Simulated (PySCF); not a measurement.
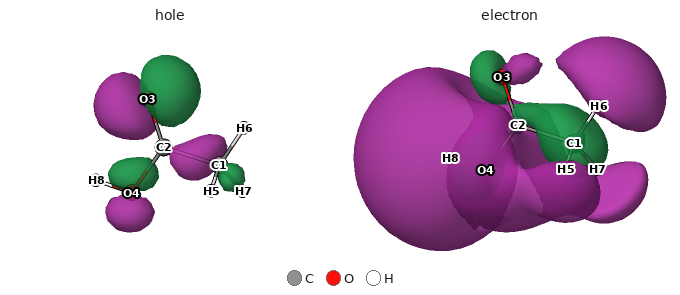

C2H4O2, SMILES `CC(=O)O`. Leading natural transition orbital pair of S₂ (full linear response singlet states); the surfaces enclose about 85 % of each orbital's density.

Method: PBE0/def2-SVP; geometry: GFN2-xTB; program: PySCF. No frequency check shows the geometry to be a minimum. Without diffuse functions Rydberg states are missing, so the states' numbers hold for this basis only.

Cartesian coordinates (Å):

```
C1       1.3891   -0.1263    0.0000
C2      -0.0907    0.1257    0.0001
O3      -0.6238    1.2009   -0.0000
O4      -0.7864   -1.0208    0.0000
H5       1.6526   -0.7121    0.8772
H6       1.9246    0.8174    0.0046
H7       1.6536   -0.7035   -0.8826
H8      -1.7391   -0.8390   -0.0003
```

Question: Give its energy and the atoms that hole and electron lie on.

Answer: 8.21 eV (151 nm), f = 0.049, partly diffuse acceptor orbital, which a basis without diffuse functions describes poorly; the leading pair carries 88 %; hole on O3 (64 %), O4 (17 %) and C2 (9 %), electron on H8 (47 %), O4 (20 %) and C2 (11 %) (atom shares of so diffuse an orbital are rough); their centroids lie 1.4 Å apart. In canonical orbitals it is mainly HOMO → LUMO+1 (85 %). The HOMO–LUMO gap is 8.43 eV.

Timing: the PySCF run behind this (8 atoms in its input) needed 96 s of wall time on one thread of Intel Xeon Platinum 8488C (Sapphire Rapids). The host was shared with other jobs, which can slow a run.
